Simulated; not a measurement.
# Simulated STM of Cu(100)-p(2x2)-Fe surface alloy, part 2 of 3

What would an STM show on Cu(100)-p(2x2)-Fe surface alloy at several biases?

Plane-wave DFT, PBEsol, built-in PAW (the session's first sound run).

So far, work function, upper face (eV): step 2 (relaxing the slab) 4.63.

## 3. Images and spectra

This step: plane-wave DFT, PBEsol, built-in PAW; Tersoff-Hamann images.

In the Tersoff-Hamann model the current follows the density of the states between the Fermi level and the bias, at the tip's place. That density is a faint tail, so the mesh is dense, empty bands are added and converged tightly, and narrow windows give the spectrum.

input.yaml

```yaml
crystal:
  lattice:
    - [5.1053109602, 0.0, 0.0]
    - [0.0, 5.1053109602, 0.0]
    - [0.0, 0.0, 22.715]
  atoms:
    - { symbol: Cu, position: [0.25, 0.25, 0.3742020691] }
    - { symbol: Cu, position: [0.25, 0.75, 0.3742020691] }
    - { symbol: Cu, position: [0.75, 0.25, 0.3742020691] }
    - { symbol: Cu, position: [0.75, 0.75, 0.3742020691] }
    - { symbol: Cu, position: [0.0, 0.0, 0.4536649791] }
    - { symbol: Cu, position: [0.0, 0.5, 0.4536649791] }
    - { symbol: Cu, position: [0.5, 0.0, 0.4536649791] }
    - { symbol: Cu, position: [0.5, 0.5, 0.4536649791] }
    - { symbol: Cu, position: [0.2502742, 0.2502742, 0.531269048] }
    - { symbol: Cu, position: [0.2502742, 0.7497258, 0.531269048] }
    - { symbol: Cu, position: [0.7497258, 0.2502742, 0.531269048] }
    - { symbol: Cu, position: [0.7497258, 0.7497258, 0.531269048] }
    - { symbol: Cu, position: [0.0, 0.0, 0.6071080183] }
    - { symbol: Cu, position: [0.0, 0.5, 0.6057382469] }
    - { symbol: Cu, position: [0.5, 0.0, 0.6057382469] }
    - { symbol: Fe, position: [0.5, 0.5, 0.6083765076], spin: 3.0 }
magnetization:
  spin_polarized: true
kpoints:
  mp_grid: { grid: [12, 12, 1] }
hamiltonian:
  xc: pbesol
scf:
  occupations: { method: fermi_dirac, width: 0.05 }
  convergence: { dr2_threshold: 1.0e-09 }
  n_extra_bands: 31
efield:
  axis: 3
  dipole_correction: true
  ramp_position: 0.97
  ramp_width: 0.06
output:
  band_densities:
    - { e_range: [-0.3, 0] }
    - { e_range: [-1.0, 0] }
    - { e_range: [-2.0, 0] }
    - { e_range: [0, 0.3] }
    - { e_range: [0, 1.0] }
    - { e_range: [0, 2.0] }
    - { e_range: [-2.0, -1.8] }
    - { e_range: [-1.8, -1.6] }
    - { e_range: [-1.6, -1.4] }
    - { e_range: [-1.4, -1.2] }
    - { e_range: [-1.2, -1.0] }
    - { e_range: [-1.0, -0.8] }
    - { e_range: [-0.8, -0.6] }
    - { e_range: [-0.6, -0.4] }
    - { e_range: [-0.4, -0.2] }
    - { e_range: [-0.2, 0.0] }
    - { e_range: [0.0, 0.2] }
    - { e_range: [0.2, 0.4] }
    - { e_range: [0.4, 0.6] }
    - { e_range: [0.6, 0.8] }
    - { e_range: [0.8, 1.0] }
    - { e_range: [1.0, 1.2] }
    - { e_range: [1.2, 1.4] }
    - { e_range: [1.4, 1.6] }
    - { e_range: [1.6, 1.8] }
    - { e_range: [1.8, 2.0] }
  band_residual_tolerance: 0.0001
  dos: { projected: true, e_range: [-5, 4] }
  write_potential: true
  write_density: true
  volumetric_format: npy
```

On the command line:

```sh
$ dft run input.yaml --threads 4 --pin off --max-ram 12288MiB --backend cpu --events-out ev --progress --plain --runs-dir out
```

Numbers of over 12 decimals in the logs are rounded to 6 here.

What it wrote:

```text
Warning: the band count 182 (scf.n_extra_bands) hosts the net moment |M| = 3.0000 μB (N_el = 301) but caps the reachable moment at 2·n_bands − N_el = 63.0000 μB, below the 183 bands that the automatic rule leaves for it — a moment growing past the seed, or the majority channel's smearing tail, pins there with fewer empty majority states than that count leaves; raise or omit scf.n_extra_bands unless the cap is intended
[...]
Crystal: 16 atoms, lattice volume = 592.048 Å³
Basis set: ecut = 420 eV, 11555 PW (Γ)
Bands: 182, of which v1, the nominal top of the filled ones, is band 151 counted from 1 (150 counted from 0)
Symmetry: 8 space group operations
k-points: 28 of 144
[...]
Starting moments: Σ|m| = 3 μB on 1 of 16 sites
[...]
SCF iter   1: F=—  HF=-103287.799207 eV  |F-HF|=—  |Δ(HF+E_count)|=         —  Δρ=8.10e-2 (↑7.62e-2 ↓8.10e-2)  dr2=9.71e1  dr2_m=1.33e-1  M=2.968 μB ∫|m|=3.325 μB  β_m=1.00  ethr=3.10e-3  p=-0.000 e·Å  D=-8.24e-6 V/Å  ΔV_dip=0.00 eV  dr2_dipole=1.14e0  V_vac-E_F(+/−)=4.56/4.56 eV  ⟨swp⟩=8.7  Hψ=45831  notcnv=0  defer=330
[...]
SCF iter  20: F=-103273.223632 eV  HF=-103273.223632 eV  |F-HF|=5.24e-10  |Δ(HF+E_count)|=   1.40e-9  Δρ=1.67e-7 (↑1.13e-7 ↓1.67e-7)  dr2=4.48e-10  dr2_m=2.38e-11  M=2.948 μB ∫|m|=3.652 μB  ethr=1.00e-12  p=0.010 e·Å  D=2.95e-3 V/Å  ΔV_dip=-0.07 eV  dr2_dipole=2.75e-11  V_vac-E_F(+/−)=4.63/4.70 eV  ⟨swp⟩=21.1  Hψ=51980  notcnv=0
SCF 1 converged in 20 iterations: F = -103273.223632 eV  dr2 = 4.48e-10
[...]
solved again in the potential of the output density, not every published eigenvalue holds within its bar: in spin ↑, 112 eigenvalues moved, the lowest at band 15; the one that moved furthest (k=12, band 62), published at -52.305 eV, moved by 0.00014 eV, against a bar of 0.00012 eV; in spin ↓, 112 eigenvalues moved, the lowest at band 15; the one that moved furthest (k=0, band 15), published at -82.995 eV, moved by 0. [...]
[...]
SCF converged after 20 iterations
Magnetization: 2.9480 μB (151.9740 up, 149.0260 down)
Absolute magnetization: 3.6634 μB (∫|ρ↑−ρ↓|, with the PAW one-centre terms)
[...]
Per-site moments (μB) at R_I (Å): [(-0.0034718, 1.052970), (-0.0034718, 1.052970), (-0.0034718, 1.052970), (-0.0034718, 1.052970), (-0.00326073, 1.041312), (-0.00716344, 1.040728), (-0.00716344, 1.040728), (-0.00986034, 1.040143), (0.013364, 1.020421), (0.013364, 1.020421), (0.013364, 1.020421), (0.013364, 1.020421), (-0.015411, 1.029831), (0.042420, 1.020421), (0.042420, 1.020421), (2.894137, 1.036896)]
Free energy (F): -103273.223632 eV
[...]
Internal energy: -103273.144531 eV  (E = F + TS)
E sigma→0 (E₀):  -103273.184082 eV
Entropy (-TS):   -0.079102 eV (-4.944 meV/atom)
Fermi energy:    2.206724 eV
Dipole field:    D = 0.002945 V/Å  (p = 0.009634 e·Å, saw-weighted, corrected)
Work function:   Φ+ = 4.6297 eV   Φ− = 4.6967 eV
[...]
--- Band table (eV; the first three rows and the last of 56) ---
  k-point 0 ↑: bands = [... 147 lower, 1.7707, 1.8523, 1.8523, 1.8635, 1.8977, 2.0689, 2.0689, 2.1649, ... 27 higher]
  k-point 1 ↑: bands = [... 147 lower, 1.4046, 1.4287, 1.8512, 1.9158, 1.9492, 2.1411, 2.2328, 2.4027, ... 27 higher]
  k-point 2 ↑: bands = [... 147 lower, 1.0536, 1.0648, 2.0432, 2.0613, 2.0914, 2.3781, 2.3999, 2.4471, ... 27 higher]
  k-point 27 ↓: bands = [... 147 lower, 1.9753, 1.9979, 1.9979, 2.2211, 2.2274, 2.8008, 2.8008, 3.1539, ... 27 higher]
--- Band densities, each state counted as filled ---
  window                                       electrons  max residual (eV)  cut levels
  e_range: [-0.3, 0]                 0.972222 + 2.159722             2.4e-6           0
  e_range: [-1, 0]                   2.673611 + 4.611111             2.4e-6           0
  e_range: [-2, 0]                 25.881944 + 25.437500             2.4e-6           0
  e_range: [0, 0.3]                  0.833333 + 1.486111             1.1e-5           0
  e_range: [0, 1]                    2.694444 + 4.625000             1.7e-5           0
  e_range: [0, 2]                    4.951389 + 7.416667             1.7e-5           0
  e_range: [-2, -1.8]                5.951389 + 5.909722             1.6e-6           0
  e_range: [-1.8, -1.6]              8.833333 + 7.604167             1.6e-6           0
  e_range: [-1.6, -1.4]              6.215278 + 5.444444             2.0e-6           0
  e_range: [-1.4, -1.2]              1.250000 + 1.062500             1.7e-6           0
  e_range: [-1.2, -1]                0.958333 + 0.805556             2.1e-6           0
  e_range: [-1, -0.8]                0.444444 + 0.638889             2.1e-6           0
  e_range: [-0.8, -0.6]              0.555556 + 0.763889             2.1e-6           0
  e_range: [-0.6, -0.4]              0.562500 + 0.659722             2.1e-6           0
  e_range: [-0.4, -0.2]              0.527778 + 1.034722             2.1e-6           0
  e_range: [-0.2, 0]                 0.583333 + 1.513889             2.4e-6           0
  e_range: [0, 0.2]                  0.555556 + 0.930556             3.9e-6           0
  e_range: [0.2, 0.4]                0.520833 + 1.111111             1.1e-5           0
  e_range: [0.4, 0.6]                0.645833 + 1.013889             1.1e-5           0
  e_range: [0.6, 0.8]                0.361111 + 0.847222             1.7e-5           0
  e_range: [0.8, 1]                  0.611111 + 0.722222             7.0e-6           0
  e_range: [1, 1.2]                  0.222222 + 0.687500             6.1e-6           0
  e_range: [1.2, 1.4]                0.645833 + 0.506944             6.3e-6           0
  e_range: [1.4, 1.6]                0.388889 + 0.638889             4.3e-6           0
  e_range: [1.6, 1.8]                0.444444 + 0.500000             6.5e-6           0
  e_range: [1.8, 2]                  0.555556 + 0.458333             7.5e-6           0
```

Elapsed: 4.9 min, on 4 threads of Intel Xeon Platinum 8488C (Sapphire Rapids), shared host; peak memory 6.6 GiB.

Numbers from this step:

| Property | Result |
| --- | --- |
| energy at zero smearing | -103273.1841 eV |
| total moment | 2.948 μB |
| work function, upper face | 4.630 eV |
| work function, lower face | 4.697 eV |
| dipole along the normal | 0.009634 e·Å |
| decay constant at -0.3 V | 1.145 Å⁻¹ |
| decay constant at -1 V | 1.178 Å⁻¹ |
| decay constant at -2 V | 1.226 Å⁻¹ |
| decay constant at +0.3 V | 1.111 Å⁻¹ |
| decay constant at +1 V | 1.075 Å⁻¹ |
| decay constant at +2 V | 0.9726 Å⁻¹ |
| step between the vacuum levels | -0.06691 eV |

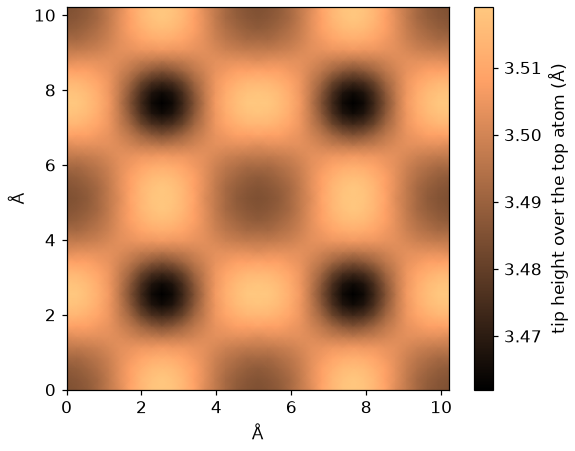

Tip height over the top atom over a1 and a2. Constant current at the density 4.083e-05 e/Å^3, sample bias +0.3 V. The cell is repeated, with its origin at the lower left corner.

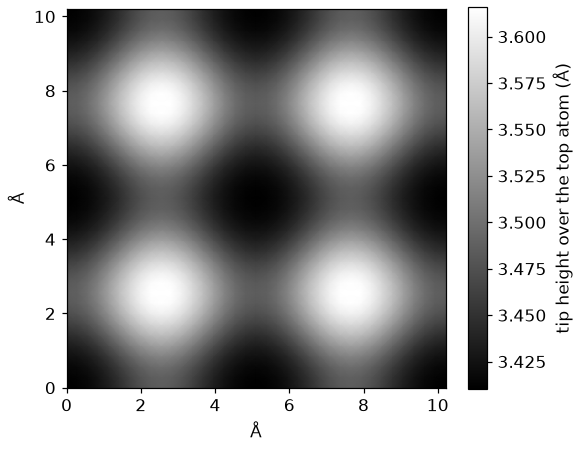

Tip height over the top atom over a1 and a2. Constant current at the density 1.615e-04 e/Å^3, sample bias +1 V. The cell is repeated, with its origin at the lower left corner.

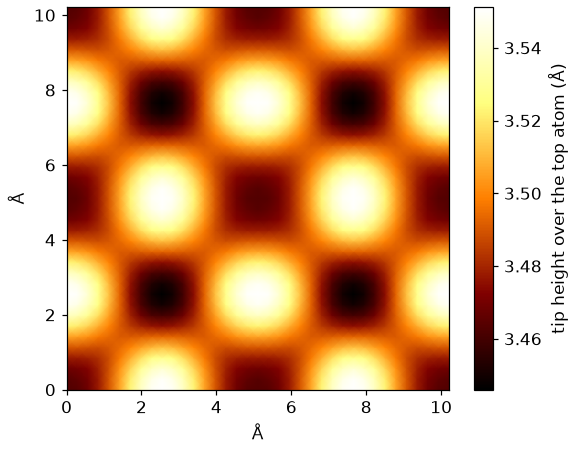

Tip height over the top atom over a1 and a2. Constant current at the density 8.643e-05 e/Å^3, sample bias -1 V. The cell is repeated, with its origin at the lower left corner.

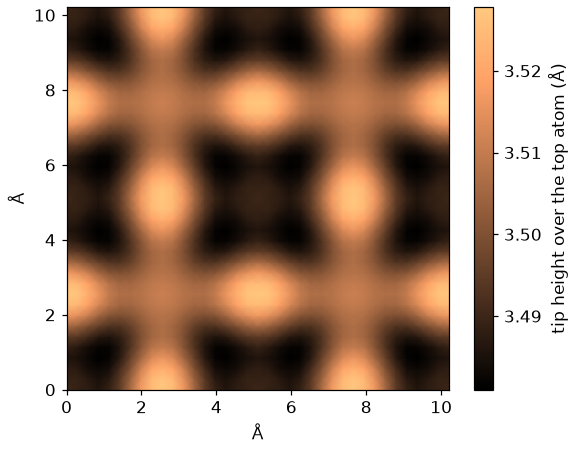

Tip height over the top atom over a1 and a2. Constant current at the density 1.301e-04 e/Å^3, sample bias -2 V, tip polarisation 0.4 along the up spin. The cell is repeated, with its origin at the lower left corner.

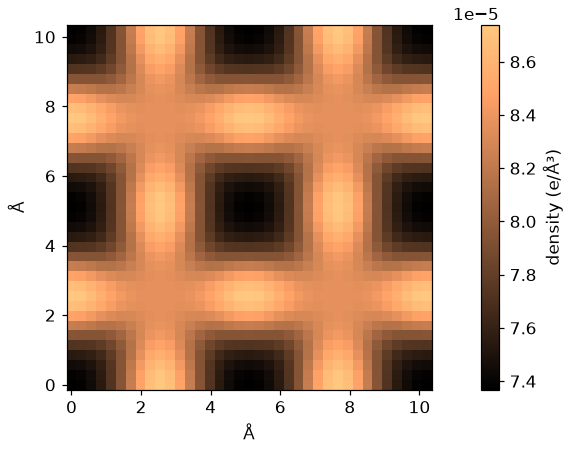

Density over a1 and a2. Constant height 3.5 Å over the top atom, sample bias -1 V, tip polarisation 0.4 along the up spin. The cell is repeated, with its origin at the lower left corner.

Table of local density of states 4 A over the top atom by energy, zero at the Fermi level; values in e/(Å³ eV):

```tsv
energy (eV)	mean over the cell	over Fe (atom 16)	over Cu (atom 13)
-1.90	1.6e-5	1.4e-5	1.8e-5
-1.70	1.6e-5	1.3e-5	2.0e-5
-1.50	1.1e-5	9.9e-6	1.2e-5
-1.30	1.2e-5	1.2e-5	1.2e-5
-1.10	1.0e-5	1.1e-5	9.2e-6
-0.90	9.4e-6	8.9e-6	1.0e-5
-0.70	8.7e-6	7.8e-6	9.4e-6
-0.50	1.6e-5	1.2e-5	1.6e-5
-0.30	5.6e-5	5.2e-5	5.2e-5
-0.10	4.3e-5	3.8e-5	3.8e-5
0.10	3.7e-5	3.2e-5	3.7e-5
0.30	6.0e-5	6.3e-5	5.2e-5
0.50	5.5e-5	9.1e-5	3.7e-5
0.70	4.6e-5	6.0e-5	3.7e-5
0.90	7.9e-5	9.9e-5	7.1e-5
1.10	6.3e-5	1.0e-4	4.0e-5
1.30	1.3e-4	1.7e-4	1.1e-4
1.50	1.4e-4	1.7e-4	1.3e-4
1.70	1.9e-4	2.2e-4	1.7e-4
1.90	1.7e-4	1.8e-4	1.7e-4
```

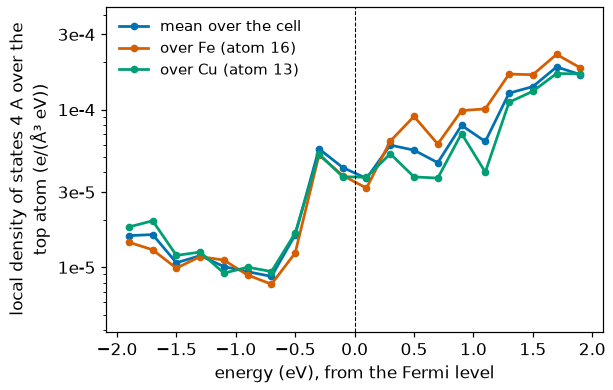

Local density of states 4 A over the top atom against energy.

The spin polarisation of the vacuum states at 4 A by energy, zero at the Fermi level:

```tsv
energy (eV)	mean over the cell	over Fe (atom 16)	over Cu (atom 13)
-1.90	0.0551	0.276	-0.111
-1.70	-0.168	0.123	-0.268
-1.50	0.126	0.370	0.0751
-1.30	-0.0304	0.156	-0.144
-1.10	0.185	0.323	0.170
-0.90	-0.107	0.191	-0.238
-0.70	-0.106	0.245	-0.239
-0.50	-0.122	0.413	-0.254
-0.30	-0.347	-0.142	-0.351
-0.10	0.125	0.567	0.0955
0.10	0.0159	0.382	-0.0833
0.30	0.0593	0.132	0.0897
0.50	-0.0268	-0.237	0.289
0.70	-0.0141	-0.118	0.156
0.90	0.0507	0.0521	0.0661
1.10	-0.504	-0.597	-0.353
1.30	0.125	0.134	0.0417
1.50	0.0211	-0.110	0.124
1.70	-0.0989	-0.0103	-0.185
1.90	0.0996	0.0869	0.0809
```

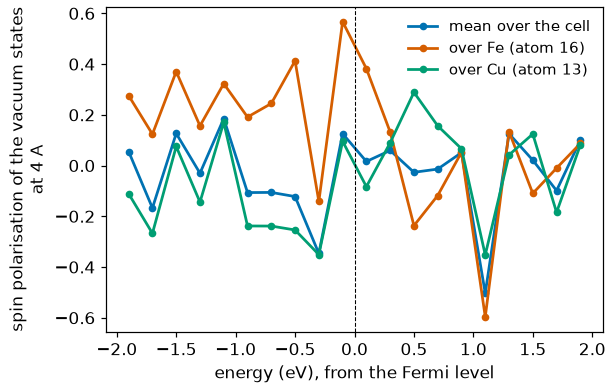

Spin polarisation of the vacuum states at 4 A, plotted against energy.

States from 0 to 2 eV. Planar mean of the window's density against height over the top atom:

```tsv
height over the top atom (Å)	planar mean of the window's density (e/Å³)
1.50	0.0193
1.75	0.0129
2.00	0.00840
2.25	0.00535
2.50	0.00337
2.75	0.00211
3.00	0.00132
3.25	8.2e-4
3.50	5.1e-4
3.75	3.1e-4
4.00	1.9e-4
4.25	1.2e-4
4.50	7.2e-5
4.75	4.4e-5
5.00	2.7e-5
5.25	1.6e-5
5.50	1.0e-5
5.75	6.2e-6
6.00	3.8e-6
6.25	2.3e-6
6.50	1.4e-6
6.75	9.0e-7
7.00	5.6e-7
```

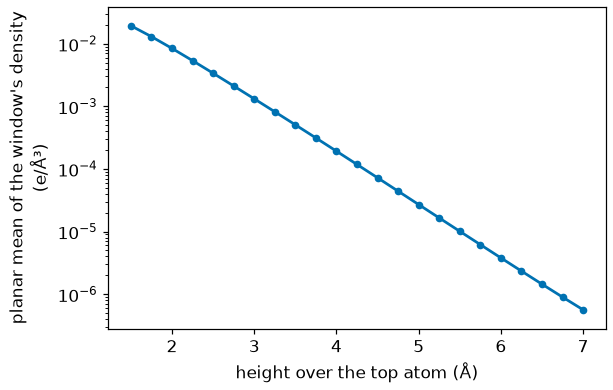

Planar mean of the window's density against height over the top atom.

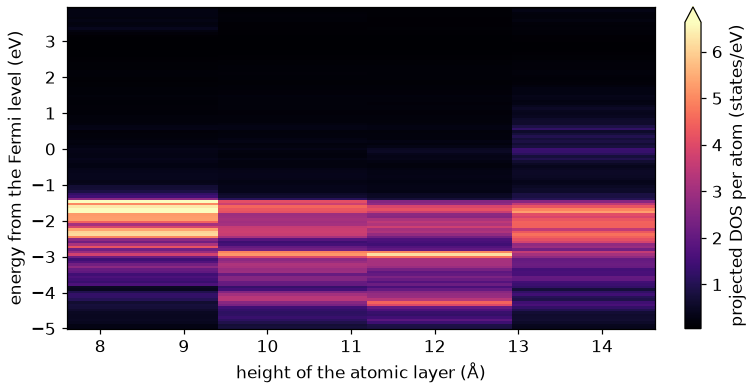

Projected DOS per atom over height of the atomic layer and energy from the Fermi level. Layers: Cu4 Cu4 Cu4 FeCu3 from below.

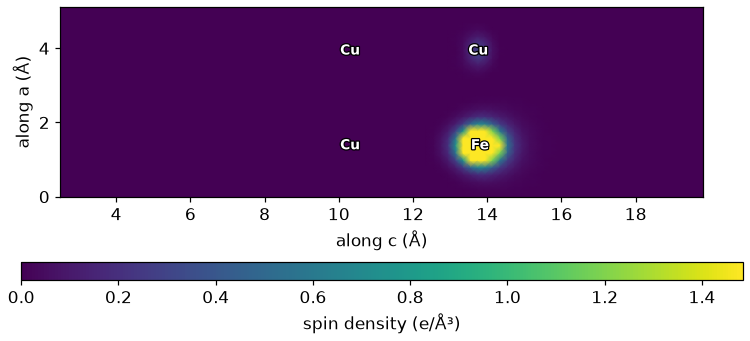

Spin density in the ca plane at fractional y = 0.500, with atoms of Cu and Fe within 0.2 Å of it. The map starts off the cell's origin, so that atoms lie inside it. The far vacuum is left out of the map.

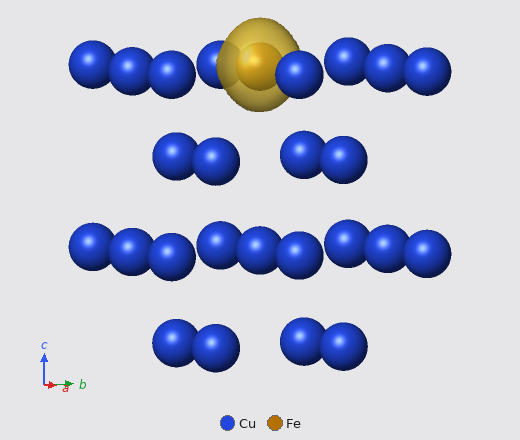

Surface of spin density = 0.21 e/Å³, which holds about 70 % of the integral of its size.

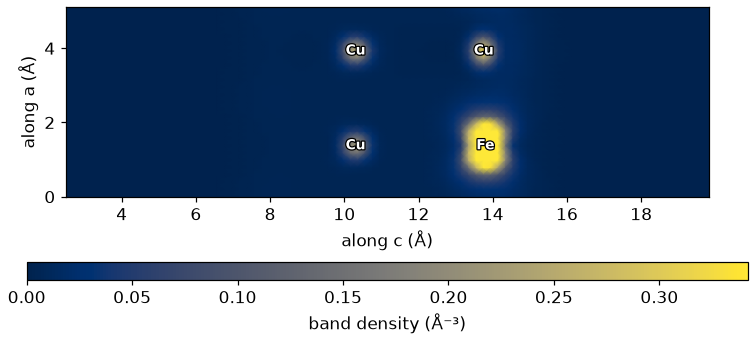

Band density in the ca plane at fractional y = 0.500, with atoms of Cu and Fe within 0.2 Å of it. The map starts off the cell's origin, so that atoms lie inside it. The far vacuum is left out of the map.

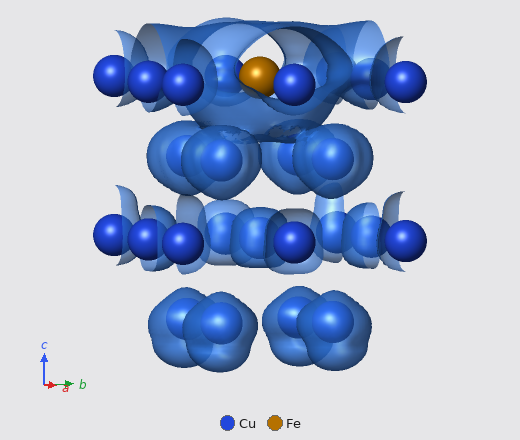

Surface of band density = 0.0089 Å⁻³, which holds about 70 % of the integral of its size.

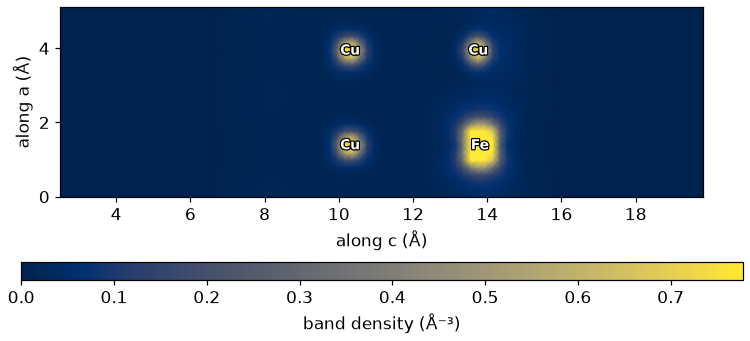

Band density in the ca plane at fractional y = 0.500, with atoms of Cu and Fe within 0.2 Å of it. The map starts off the cell's origin, so that atoms lie inside it. The far vacuum is left out of the map.

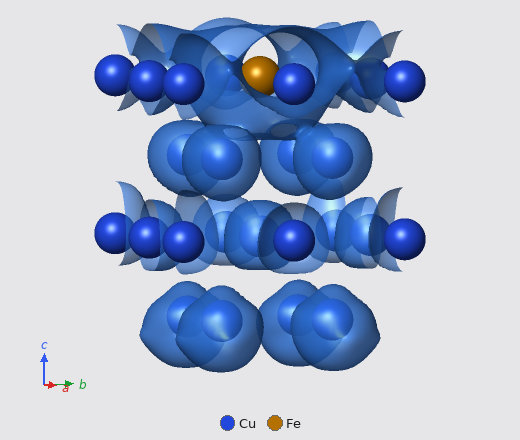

Surface of band density = 0.02 Å⁻³, which holds about 70 % of the integral of its size.

By hand: a state at energy E under a flat barrier decays with κ = 0.512 √(barrier in eV) Å⁻¹. For the window at +0.3 V the mean barrier is 4.63 − (+0.15) = 4.48 eV, so κ = 1.08 Å⁻¹ for states at the zone centre; the fit gives 1.11 Å⁻¹. It is larger, as for states with momentum along the surface, which decay faster.

Over the biases and setpoints the corrugation runs from 0.057 to 0.21 Å.

(Continued in part 3 of 3.)

[Logs are printed without paths, hosts, clocks, repeated set-up lines and the standing remarks that a program may print on its own settings, such as how far it seeks lower states.]

[Hosts, paths, dates, database ids (printed as entryN), source tags and the programs' standing remarks are cut or masked in the printed files.]
